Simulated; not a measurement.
# Scatterers in a linear Hf chain, part 6 of 7

Aim: how strongly do single defects scatter electrons in this chain?

DFT PBE, plane waves, PAW; relaxation of a chain's period (the session's first sound run).

So far, conductance of the junction (G₀): step 5 (transmission between the leads, 12 atoms, defect one Hf replaced by Sn) 2.69; step 8 (the open system, 16 atoms, defect CCCC set into the chain) 0.0839.

### Step 10. Relaxation of the scattering region, 12 atoms, defect two Hf replaced by S, 3 periods apart

This step: DFT PBE, plane waves, PAW; relaxation of a junction in a chain, ends held.

System of this step: linear Hf chain, two Hf replaced by S, 3 periods apart. The cell holds 12 atoms: 10 Hf and 2 S. Its edges and angles: a = 7.500 Å, b = 7.500 Å, c = 28.683 Å, α = 90.0°, β = 90.0°, γ = 90.0°. Regions: held atoms, 8 atoms (7 Hf and 1 S); free atoms, 4 atoms (3 Hf and 1 S). Vacuum lies along a and b. The structure's axis is c.

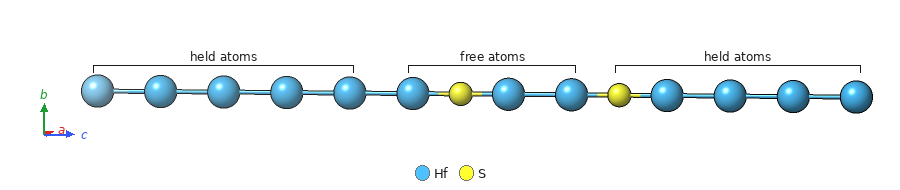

The cell of this step (hafnium blue, sulfur yellow). Some periodic images of atoms are drawn too.

4 atoms at the defect are free to relax, while 8 are held, a defect atom among them, so that the ends still repeat as a lead.

input.yaml reads:

```yaml
crystal:
  lattice:
    - [7.5, 0.0, 0.0]
    - [0.0, 7.5, 0.0]
    - [0.0, 0.0, 28.6829102285]
  atoms:
    - { symbol: Hf, position: [0.5, 0.5, 0.0], spin: 0.06 }
    - { symbol: Hf, position: [0.5, 0.5, 0.090654766], spin: 0.06 }
    - { symbol: Hf, position: [0.5, 0.5, 0.181309532], spin: 0.06 }
    - { symbol: Hf, position: [0.5, 0.5, 0.271964298], spin: 0.06 }
    - { symbol: Hf, position: [0.5, 0.5, 0.362619065], spin: 0.06 }
    - { symbol: S, position: [0.5, 0.5, 0.431309532] }
    - { symbol: Hf, position: [0.5, 0.5, 0.5], spin: 0.06 }
    - { symbol: Hf, position: [0.5, 0.5, 0.590654766], spin: 0.06 }
    - { symbol: S, position: [0.5, 0.5, 0.659345234] }
    - { symbol: Hf, position: [0.5, 0.5, 0.728035702], spin: 0.06 }
    - { symbol: Hf, position: [0.5, 0.5, 0.818690468], spin: 0.06 }
    - { symbol: Hf, position: [0.5, 0.5, 0.909345234], spin: 0.06 }
magnetization:
  spin_polarized: true
kpoints:
  mp_grid: { grid: [1, 1, 3] }
scf:
  occupations: { method: fermi_dirac, width: 0.05 }
hamiltonian:
  xc: pbe
relax:
  constraints: [{ sites: [0, 1, 2, 3, 8, 9, 10, 11] }]
  f_tol: 0.03
  max_steps: 40
```

On the command line:

```sh
dft run input.yaml --threads 4 --pin off --max-ram 8192MiB --backend cpu --events-out ev --progress --plain --runs-dir out
```

Numbers of over 12 decimals in the logs are rounded to 6 here.

The program printed:

```text
Warning: crystal.symmetry: narrowed to the stabiliser of the relax constraints — unitary ops 16 → 8; lowered at sites 4, 5, 8, 9 (the operations that carried what is held of a site onto what its image site leaves free; the constrained walk keeps no symmetry that its constraints do not admit)
[...]
Crystal: 12 atoms, lattice volume = 1613.414 Å³
Basis set: ecut = 420 eV, 31551 PW (Γ), exchange–correlation on 108×108×384 points (8 copies of the dense FFT grid, shifted against one another)
Bands: 164, of which v1, the nominal top of the filled ones, is band 136 counted from 1 (135 counted from 0)
Symmetry: 8 space group operations
k-points: 2 of 3 (time reversal used)
[...]
Starting moments: Σ|m| = 0.6 μB on 10 of 12 sites
[...]
SCF iter   1: F=—  HF=-158972.933331 eV  |F-HF|=—  |Δ(HF+E_count)|=         —  Δρ=1.64e-2 (↑1.64e-2 ↓1.63e-2)  dr2=3.06e1  dr2_m=1.39e-3  M=0.389 μB ∫|m|=0.390 μB  β_m=0.30  ethr=3.10e-3  ⟨swp⟩=6.5  Hψ=2630  notcnv=0
[...]
SCF iter  26: F=-158973.399424 eV  HF=-158973.399424 eV  |F-HF|=6.33e-7  |Δ(HF+E_count)|=   7.72e-7  Δρ=2.11e-6 (↑2.11e-6 ↓1.86e-6)  dr2=6.69e-7  dr2_m=3.50e-8  M=3.135 μB ∫|m|=3.417 μB  ethr=1.61e-10  ⟨swp⟩=4.0  Hψ=1709  notcnv=0
SCF 1 converged in 26 iterations: F = -158973.399424 eV  dr2 = 6.69e-7
[...]
relax step   1: F+E_penalty+E_count = -158973.39942379 eV  Δ(F+E_penalty+E_count) = +0.000e0 eV  max|allowed force component| = 1.127e1 eV/Å  Δτ_max = 0.0000 Å  (26 SCF iters, dr2 threshold 2.25e-5 eV, accepted)
[...]
SCF iter  13: F=-158977.309959 eV  HF=-158977.309968 eV  |F-HF|=9.07e-6  |Δ(HF+E_count)|=   2.45e-6  Δρ=9.13e-6 (↑9.13e-6 ↓4.18e-6)  dr2=1.09e-5  dr2_m=5.40e-7  M=3.926 μB ∫|m|=4.633 μB  ethr=5.99e-9  ⟨swp⟩=2.5  Hψ=1750  notcnv=0
SCF 2 converged in 13 iterations: F = -158977.309959 eV  dr2 = 1.09e-5
[...]
relax step   2: F+E_penalty+E_count = -158977.30995907 eV  Δ(F+E_penalty+E_count) = -3.911e0 eV  max|allowed force component| = 3.022e0 eV/Å  Δτ_max = 0.1927 Å  (13 SCF iters, dr2 threshold 1.00e-4 eV, accepted)
[...]
SCF iter  11: F=-158977.587321 eV  HF=-158977.587329 eV  |F-HF|=8.07e-6  |Δ(HF+E_count)|=   6.15e-6  Δρ=7.05e-6 (↑7.05e-6 ↓3.90e-6)  dr2=9.05e-6  dr2_m=2.56e-7  M=3.936 μB ∫|m|=4.785 μB  ethr=2.87e-9  ⟨swp⟩=2.0  Hψ=1919  notcnv=0
SCF 3 converged in 11 iterations: F = -158977.587321 eV  dr2 = 9.05e-6
relax step   3: F+E_penalty+E_count = -158977.58732060 eV  Δ(F+E_penalty+E_count) = -2.774e-1 eV  max|allowed force component| = 1.976e-1 eV/Å  Δτ_max = 0.1589 Å  (11 SCF iters, dr2 threshold 1.00e-4 eV, accepted)
[...]
relax step   4: F+E_penalty+E_count = -158977.58822428 eV  Δ(F+E_penalty+E_count) = -9.037e-4 eV  max|allowed force component| = 5.393e-2 eV/Å  Δτ_max = 0.0076 Å  (8 SCF iters, dr2 threshold 2.44e-6 eV, accepted)
SCF iter   1: F=—  HF=-158977.588916 eV  |F-HF|=—  |Δ(HF+E_count)|=         —  Δρ=4.52e-5 (↑4.52e-5 ↓3.94e-5)  dr2=1.62e-4  dr2_m=1.27e-6  M=3.937 μB ∫|m|=4.789 μB  β_m=0.65  ethr=6.85e-7  ⟨swp⟩=2.2  Hψ=1289  notcnv=0  defer=5
[...]
SCF iter  10: F=-158977.588293 eV  HF=-158977.588293 eV  |F-HF|=1.63e-9  |Δ(HF+E_count)|=  5.82e-11  Δρ=1.43e-7 (↑1.43e-7 ↓9.35e-8)  dr2=1.93e-9  dr2_m=8.13e-11  M=3.937 μB ∫|m|=4.788 μB  ethr=1.04e-11  ⟨swp⟩=2.0  Hψ=1963  notcnv=0
SCF 5 converged in 10 iterations: F = -158977.588293 eV  dr2 = 1.93e-9
relax step   5: F+E_penalty+E_count = -158977.58829331 eV  Δ(F+E_penalty+E_count) = -6.903e-5 eV  max|allowed force component| = 1.319e-3 eV/Å  Δτ_max = 0.0021 Å  (10 SCF iters, accepted)
SCF converged after 10 iterations
Magnetization: 3.9369 μB (137.9685 up, 134.0315 down)
Absolute magnetization: 4.8147 μB (∫|ρ↑−ρ↓|, with the PAW one-centre terms)
[...]
Per-site moments (μB) at R_I (Å): [(0.135091, 1.072600), (0.070851, 1.072600), (0.408952, 1.072600), (0.089599, 0.930223), (0.110286, 0.910716), (0.00662743, 0.910716), (0.051303, 0.910546), (0.039200, 0.910546), (0.012285, 0.812725), (0.082596, 0.812725), (0.120168, 1.072600), (0.153650, 1.072600)]
Free energy (F): -158977.588293 eV
[...]
Internal energy: -158977.436155 eV  (E = F + TS)
E sigma→0 (E₀):  -158977.512224 eV
Entropy (-TS):   -0.152139 eV (-12.678 meV/atom)
Fermi energy:    0.145422 eV
[...]
--- Forces (eV/Å), atoms counted from 1 ---
  atom   1  Hf     0.00000000     0.00000000    -0.66166177
  atom   2  Hf     0.00000000     0.00000000     0.89564549
  atom   3  Hf     0.00000000     0.00000000    -1.50768132
  atom   4  Hf     0.00000000     0.00000000    -1.97473108
  atom   5  Hf     0.00000000     0.00000000    -0.00062204
  atom   6  S      0.00000000     0.00000000    -0.00042734
  atom   7  Hf     0.00000000     0.00000000     0.00038698
  atom   8  Hf    -0.00000000     0.00000000    -0.00131872
  atom   9  S      0.00000000     0.00000000    -7.76498168
  atom  10  Hf    -0.00000000     0.00000000    10.61745598
  atom  11  Hf    -0.00000000     0.00000000    -0.06126038
  atom  12  Hf    -0.00000000     0.00000000     0.45920442
  max |Σ_I F_I| component: 8.55e-6 eV/Å
--- Relaxed structure (5 steps of the walk, 5 accepted, 0 SCFs on fresh bases) ---
  F+E_penalty+E_count = -158977.58829331 eV   max|allowed force component| = 1.319e-3 eV/Å
  atoms:
    - { symbol: Hf, position: [0.5, 0.5, 8.333333791539961e-11] }
    - { symbol: Hf, position: [0.5, 0.5, 0.090655] }
    - { symbol: Hf, position: [0.5, 0.5, 0.181310] }
    - { symbol: Hf, position: [0.5, 0.5, 0.271964] }
    - { symbol: Hf, position: [0.5, 0.5, 0.350586] }
    - { symbol: S, position: [0.5, 0.5, 0.427558] }
    - { symbol: Hf, position: [0.5, 0.5, 0.504705] }
    - { symbol: Hf, position: [0.5, 0.5, 0.581664] }
    - { symbol: S, position: [0.5, 0.5, 0.659345] }
    - { symbol: Hf, position: [0.5, 0.5, 0.728036] }
    - { symbol: Hf, position: [0.5, 0.5, 0.818690] }
    - { symbol: Hf, position: [0.5, 0.5, 0.909345] }
```

It took 4.5 min on 4 threads of Arm Neoverse V2, shared host; peak memory 4 GiB; 14 min of CPU time.

Step by step:

| step | energy less that of the first step (eV) | largest force component (eV/Å) |
| --- | --- | --- |
| 1 | 0.0000 | 11.2671 |
| 2 | -3.9105 | 3.0218 |
| 3 | -4.1879 | 0.1976 |
| 4 | -4.1888 | 0.0539 |
| 5 | -4.1889 | 0.0013 |

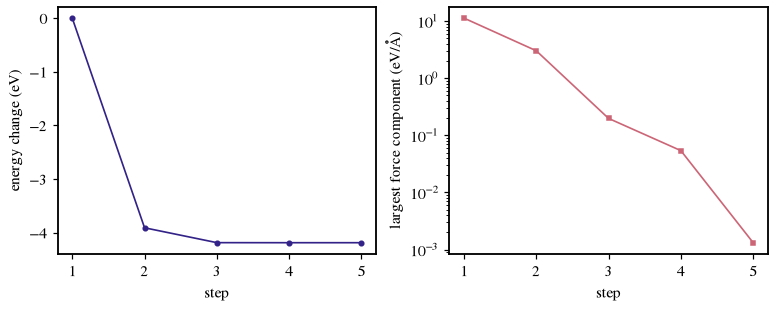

Energy and largest force along the relaxation.

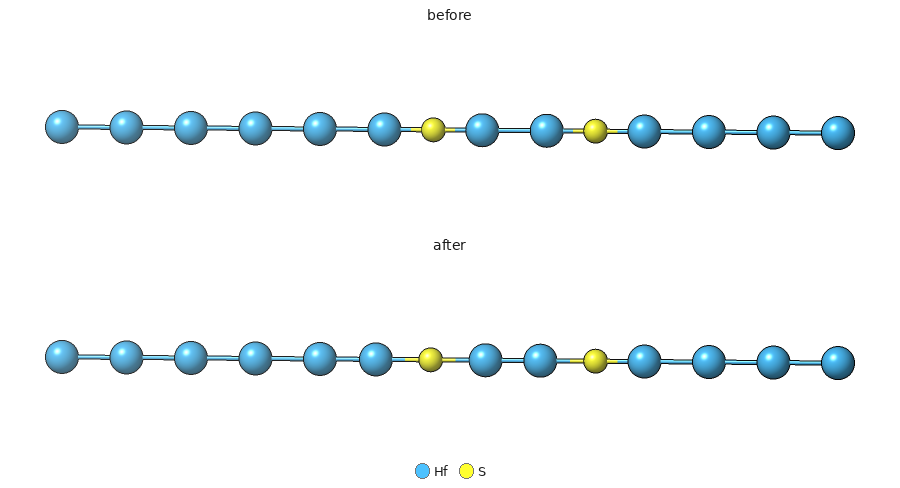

Before and after, at one scale.

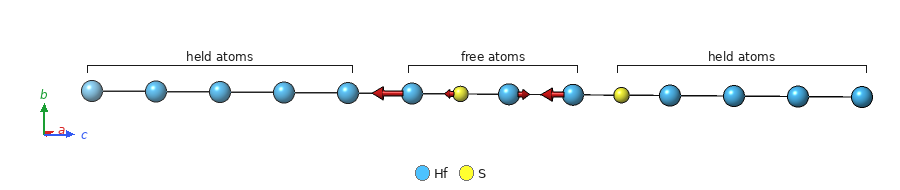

Displacements in the relaxation, exaggerated; the longest in the cell stands for 0.35 Å. Some periodic images of atoms are drawn too.

The atoms that moved most (Å):

| atom | dx | dy | dz | length |
| --- | --- | --- | --- | --- |
| Hf5 | 0.000 | 0.000 | -0.345 | 0.345 |
| Hf8 | 0.000 | 0.000 | -0.258 | 0.258 |
| Hf7 | 0.000 | 0.000 | 0.135 | 0.135 |
| S6 | 0.000 | 0.000 | -0.108 | 0.108 |

This step gave:

```yaml
energy_at_zero_smearing: -158977.5122 eV
total_moment: 3.937 μB
absolute_moment: 4.815 μB
```

Site moment by atom:

| atom | site moment (μB) |
| --- | --- |
| Hf1 | 0.135 |
| Hf2 | 0.071 |
| Hf3 | 0.409 |
| Hf4 | 0.090 |
| Hf5 | 0.110 |
| S6 | 0.007 |
| Hf7 | 0.051 |
| Hf8 | 0.039 |
| S9 | 0.012 |
| Hf10 | 0.083 |
| Hf11 | 0.120 |
| Hf12 | 0.154 |

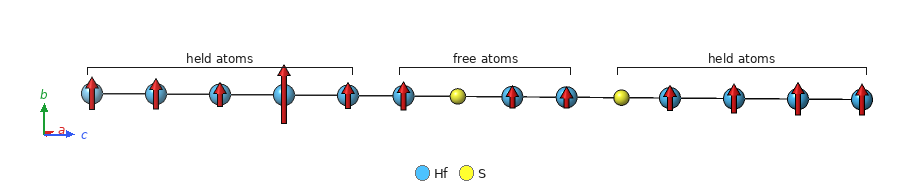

Site moment as arrows, the longest 0.409 μB. Up and down stand for the sign. Arrows give size and sign along the axis of quantisation, drawn up and down the page. Each arrow also spans its atom, so small moments look longer than they are. Some periodic images of atoms are drawn too.

The largest force component on a free atom ends at 0.001 eV/Å, under the limit of 0.03. The first S ends nearest to Hf at 2.21 Å and Hf at 2.21 Å.

### Step 11. Transmission, 12 atoms, defect two Hf replaced by S, 3 periods apart

This step: DFT PBE, plane waves, PAW; transmission of a junction in a chain.

The transmission is computed for this geometry in the same way.

input.yaml reads:

```yaml
crystal:
  lattice:
    - [7.5, 0.0, 0.0]
    - [0.0, 7.5, 0.0]
    - [0.0, 0.0, 28.6829102285]
  atoms:
    - { symbol: Hf, position: [0.5, 0.5, 1.0e-10], spin: 0.06 }
    - { symbol: Hf, position: [0.5, 0.5, 0.0906547661], spin: 0.06 }
    - { symbol: Hf, position: [0.5, 0.5, 0.1813095321], spin: 0.06 }
    - { symbol: Hf, position: [0.5, 0.5, 0.2719642981], spin: 0.06 }
    - { symbol: Hf, position: [0.5, 0.5, 0.350585569], spin: 0.11 }
    - { symbol: S, position: [0.5, 0.5, 0.4275580851] }
    - { symbol: Hf, position: [0.5, 0.5, 0.5047054548], spin: 0.05 }
    - { symbol: Hf, position: [0.5, 0.5, 0.5816636263] }
    - { symbol: S, position: [0.5, 0.5, 0.6593452341] }
    - { symbol: Hf, position: [0.5, 0.5, 0.7280357016], spin: 0.06 }
    - { symbol: Hf, position: [0.5, 0.5, 0.8186904681], spin: 0.06 }
    - { symbol: Hf, position: [0.5, 0.5, 0.9093452341], spin: 0.06 }
magnetization:
  spin_polarized: true
kpoints:
  mp_grid: { grid: [1, 1, 5] }
scf:
  occupations: { method: fermi_dirac, width: 0.05 }
hamiltonian:
  xc: pbe
output:
  transmission:
    e_range: [-2, 2]
    de: 0.035
    kmesh: [1, 1]
    reduced_basis: true
    leads: [[11, 0]]
  dos: { projected: true, e_range: [-4, 3] }
  write_potential: true
  write_density: true
  volumetric_format: npy
```

The program printed:

```text
[...]
Crystal: 12 atoms, lattice volume = 1613.414 Å³
Basis set: ecut = 420 eV, 31551 PW (Γ)
Bands: 164, of which v1, the nominal top of the filled ones, is band 136 counted from 1 (135 counted from 0)
Symmetry: 8 space group operations
[...]
k-points: 3 of 5 (time reversal used)
[...]
Starting moments: Σ|m| = 0.58 μB on 9 of 12 sites
[...]
SCF iter   1: F=—  HF=-158978.065361 eV  |F-HF|=—  |Δ(HF+E_count)|=         —  Δρ=1.63e-2 (↑1.63e-2 ↓1.62e-2)  dr2=3.42e1  dr2_m=2.08e-3  M=0.340 μB ∫|m|=0.343 μB  β_m=0.30  ethr=3.10e-3  ⟨swp⟩=6.0  Hψ=3842  notcnv=0
[...]
SCF iter  23: F=-158977.589409 eV  HF=-158977.589409 eV  |F-HF|=2.91e-10  |Δ(HF+E_count)|=   2.56e-9  Δρ=2.02e-7 (↑2.02e-7 ↓1.88e-7)  dr2=1.47e-9  dr2_m=4.54e-10  M=3.937 μB ∫|m|=4.786 μB  ethr=7.31e-12  ⟨swp⟩=3.0  Hψ=2335  notcnv=0
SCF 1 converged in 23 iterations: F = -158977.589409 eV  dr2 = 1.47e-9
[...]
transmission: 74 of 444 steps passed
transmission: 111 of 444 steps passed
[...]
transmission: 444 of 444 steps passed
[...]
SCF converged after 23 iterations
Magnetization: 3.9374 μB (137.9687 up, 134.0313 down)
Absolute magnetization: 4.8122 μB (∫|ρ↑−ρ↓|, with the PAW one-centre terms)
[...]
Per-site moments (μB) at R_I (Å): [(0.134958, 1.072600), (0.070975, 1.072600), (0.408819, 1.072600), (0.089512, 0.930223), (0.110171, 0.910716), (0.00659417, 0.910716), (0.051319, 0.910546), (0.039198, 0.910546), (0.012245, 0.812725), (0.082432, 0.812725), (0.120334, 1.072600), (0.153841, 1.072600)]
Free energy (F): -158977.589409 eV
[...]
Internal energy: -158977.437454 eV  (E = F + TS)
E sigma→0 (E₀):  -158977.513431 eV
Entropy (-TS):   -0.151955 eV (-12.663 meV/atom)
Fermi energy:    0.145455 eV
[...]
--- Band table (eV; the first three rows and the last of 6) ---
  k-point 0 ↑: bands = [... 132 lower, -0.3459, -0.3459, -0.0993, -0.0993, 0.0370, 0.1307, 0.1788, 0.2059, ... 24 higher]
  k-point 1 ↑: bands = [... 132 lower, -0.4227, -0.4221, -0.0425, -0.0425, 0.0373, 0.1387, 0.1719, 0.2140, ... 24 higher]
  k-point 2 ↑: bands = [... 132 lower, -0.5506, -0.4835, 0.0248, 0.0248, 0.0379, 0.1503, 0.1643, 0.2237, ... 24 higher]
  k-point 2 ↓: bands = [... 132 lower, -0.3659, -0.2778, 0.3846, 0.4046, 0.4186, 0.4289, 0.4482, 0.4864, ... 24 higher]
--- Transmission ---
  basis      : 497 plane waves across, 37 finite elements along
  points     : 1, standing for a mesh of 1 x 1
[...]
filled         : 48.3 meV over the level at which it is neutral
    channels       : 5.000000e0 up, 4.000000e0 down
[...]
junction   : crystal 0 to crystal 0, 0.60 to 26.68 Å
    transmission   : 1.899015e-1 up, 2.015441e-1 down
[...]
conductance    : 2.9911e13 S/m² at 300 K (2.9998e13 on every other energy)
[...]
resistance     : 3.1855e-2 Ω µm² beyond half of each lead's own
```

Wall time 3.5 min (4 threads); peak memory 5.3 GiB.

Numbers from this step:

```
energy at zero smearing                                       : -158977.5134 eV
absolute moment                                               : 4.812 μB
transmission at the energy nearest the Fermi level, spin up   : 0.1899
transmission at the energy nearest the Fermi level, spin down : 0.2015
step of the lead's Hamiltonian                                : 204.6 meV
conductance of the junction                                   : 0.2171 G₀
```

Table of transmission by energy, zero at the Fermi level:

| energy (eV) | spin up | spin down |
| --- | --- | --- |
| -2.000 | 0.0519 | 0.0181 |
| -1.825 | 0.975 | 0.0219 |
| -1.790 | 0.167 | 0.0293 |
| -1.615 | 0.0350 | 0.00311 |
| -1.405 | 0.306 | 3.1e-4 |
| -1.195 | 1.26 | 0.00241 |
| -1.090 | 1.98 | 1.46 |
| -1.055 | 1.92 | 1.99 |
| -0.985 | 1.68 | 1.53 |
| -0.810 | 1.46 | 1.75 |
| -0.740 | 1.49 | 1.99 |
| -0.600 | 1.49 | 0.787 |
| -0.390 | 0.907 | 0.240 |
| -0.215 | 0.383 | 0.190 |
| -0.005 | 0.190 | 0.202 |
| 0.205 | 0.211 | 0.256 |
| 0.240 | 0.822 | 0.659 |
| 0.415 | 0.159 | 0.409 |
| 0.590 | 0.185 | 0.442 |
| 0.800 | 0.395 | 0.357 |
| 0.870 | 1.21 | 0.394 |
| 1.010 | 0.302 | 0.918 |
| 1.185 | 0.276 | 0.306 |
| 1.395 | 0.297 | 0.310 |
| 1.605 | 0.702 | 0.359 |
| 1.815 | 0.851 | 0.596 |
| 1.920 | 1.47 | 0.829 |

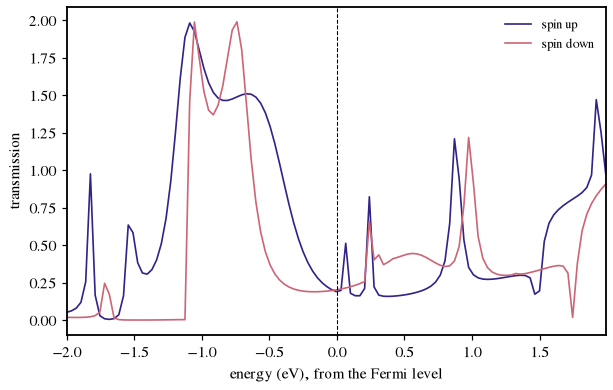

Transmission, plotted against energy.

Open channels of the lead against energy, zero at the Fermi level:

| energy (eV) | spin up | spin down |
| --- | --- | --- |
| -2.0000 | 1 | 1 |
| -1.7550 | 1 | 1 |
| -1.5100 | 3 | 1 |
| -1.2650 | 3 | 1 |
| -0.9850 | 4 | 3 |
| -0.7400 | 4 | 4 |
| -0.4950 | 4 | 4 |
| -0.2500 | 4 | 4 |
| -0.0050 | 5 | 4 |
| 0.2400 | 6 | 5 |
| 0.4850 | 6 | 6 |
| 0.7650 | 6 | 6 |
| 1.0100 | 4 | 6 |
| 1.2550 | 4 | 6 |
| 1.5000 | 3 | 4 |
| 1.7450 | 3 | 3 |

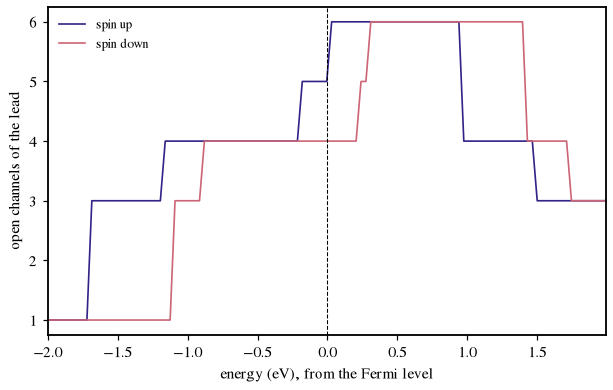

Open channels of the lead against energy.

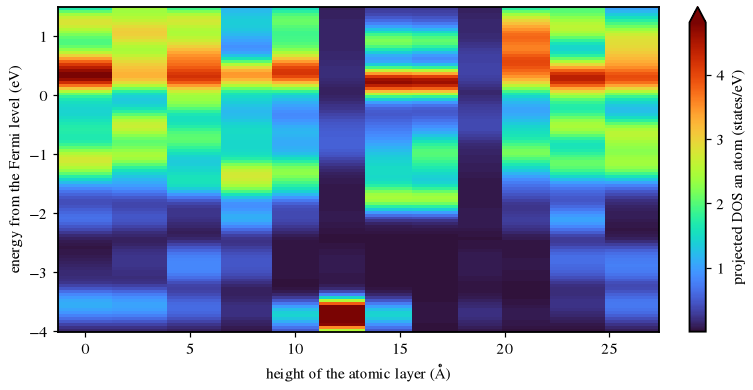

Projected DOS an atom over height of the atomic layer and energy from the Fermi level. Layers: Hf Hf Hf Hf Hf S Hf Hf S Hf Hf Hf (hydrogen named only where alone); broadened by a Gaussian of 0.15 eV, since few k-points sample the long cell.

The conductance is 0.217 G₀, with 5 spin-up and 4 spin-down channels open in the lead. The lead's Hamiltonian steps by 204.6 meV, which the program calls too much for a lead. The largest term of the program's error estimate is 210 %.

(Continued in part 7 of 7.)

[Logs are printed without paths, hosts, clocks, repeated set-up lines and the standing remarks that a program may print on its own settings, such as how far it seeks lower states.]

[Hosts, paths, dates, database ids (printed as entryN), source tags and the programs' standing remarks are cut or masked in the printed files.]
